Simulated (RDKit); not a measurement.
## CH3FOSSi: single-point calculation

- system: CH3FOSSi
- method: MMFF94 (RDKit 2026.09.1)

The geometry comes from this level: GFN2-xTB.

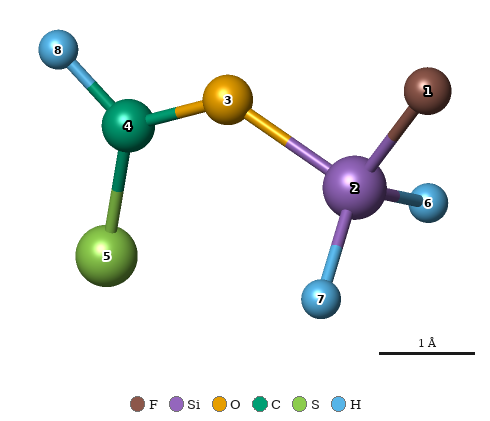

The structure as given in the input (ball-and-stick view, seen at a tilt; atoms are numbered from 1 in the order of the input). Bond lengths as drawn: C–H 1.09 Å, C–O 1.30 Å, C–S 1.61 Å, F–Si 1.59 Å, H–Si 1.45 Å and O–Si 1.65 Å.

Input file (run.py):
```python
# MMFF94 energy with RDKit
import json
import numpy as np
from rdkit import Chem
from rdkit.Chem import AllChem

mol = Chem.MolFromMolFile("mol.sdf", removeHs=False)
symbols = [a.GetSymbol() for a in mol.GetAtoms()]
start = mol.GetConformer().GetPositions().copy()

props = AllChem.MMFFGetMoleculeProperties(mol, mmffVariant="MMFF94")
ff = AllChem.MMFFGetMoleculeForceField(mol, props)
e = ff.CalcEnergy()
g = np.array(ff.CalcGrad()).reshape(-1, 3)
print(f"MMFF94 energy {e:.5f} kcal/mol, gradient norm {np.linalg.norm(g):.4f} kcal/mol/angstrom")
print("atom  type  charge   gradient")
for i, a in enumerate(symbols):
    print(f"{a:<2}{i + 1:<3} {props.GetMMFFAtomType(i):4d} {props.GetMMFFPartialCharge(i):8.4f}  " + " ".join(f"{c:9.4f}" for c in g[i]))
names = ["Bond", "Angle", "StretchBend", "Oop", "Torsion", "VdW", "Ele"]
terms = []
for name in names:
    for other in names:
        getattr(props, f"SetMMFF{other}Term")(other == name)
    terms.append(AllChem.MMFFGetMoleculeForceField(mol, props).CalcEnergy())
    print(f"{name:<12} {terms[-1]:11.5f} kcal/mol")
json.dump(dict(symbols=symbols, start=start.tolist(), energy=e, gradient=g.tolist(), charges_other=[props.GetMMFFPartialCharge(i) for i in range(len(symbols))], atom_types=[str(props.GetMMFFAtomType(i)) for i in range(len(symbols))], energy_term_names=names, energy_terms=terms), open("results.json", "w"))
```

File mol.sdf:
```

     RDKit          3D

  8  7  0  0  0  0  0  0  0  0999 V2000
   -1.8154   -0.7363    1.4142 F   0  0  0  0  0  0  0  0  0  0  0  0
   -1.0289    0.2671    0.4569 Si  0  0  0  0  0  4  0  0  0  0  0  0
    0.2917   -0.6801    0.1692 O   0  0  0  0  0  0  0  0  0  0  0  0
    1.3433   -0.4267   -0.5588 C   0  0  0  0  0  0  0  0  0  0  0  0
    1.5982    0.9396   -1.3809 S   0  0  0  0  0  0  0  0  0  0  0  0
   -1.7990    0.4411   -0.7561 H   0  0  0  0  0  0  0  0  0  0  0  0
   -0.6566    1.4353    1.2259 H   0  0  0  0  0  0  0  0  0  0  0  0
    2.0668   -1.2400   -0.5704 H   0  0  0  0  0  0  0  0  0  0  0  0
  2  1  1  0
  3  2  1  0
  4  3  1  0
  5  4  2  0
  6  2  1  0
  7  2  1  0
  8  4  1  0
M  END
$$$$
```

Machine: 1 thread of Intel Xeon (Granite Rapids), 176 GiB of memory available, shared host.

Run as:
```bash
python run.py
```

What the program printed:
```
MMFF94 energy -12.46969 kcal/mol, gradient norm 77.9476 kcal/mol/angstrom
atom  type  charge   gradient
F 1     11  -0.4110    21.1702   -2.5233  -10.9255
Si2     19   1.1084    -0.3837   31.4397  -15.4189
O 3      6  -0.4474    15.2743    2.4532   -9.9152
C 4      3   0.4700   -25.4809   13.2405    7.9889
S 5     16  -0.3800   -16.3653  -38.1545   28.2917
H 6      5  -0.2000     7.1317   -4.7281   10.6843
H 7      5  -0.2000    -1.9673  -12.5868   -5.0013
H 8      5   0.0600     0.6210   10.8593   -5.7040
Bond             2.77864 kcal/mol
Angle            7.83489 kcal/mol
StretchBend     -1.59410 kcal/mol
Oop              0.00000 kcal/mol
Torsion          0.00965 kcal/mol
VdW             10.88701 kcal/mol
Ele            -32.38579 kcal/mol
```

Summary:

```csv
quantity,value
outcome,converged
total energy,−0.019872 hartree
largest force,2.179 eV/Å
peak memory,0.073 GiB
```

Run time: the RDKit run behind this (8 atoms in its input) took 0.14 s of wall time on one thread of Intel Xeon 6975P-C (Granite Rapids). The machine was shared, so the time is rough.
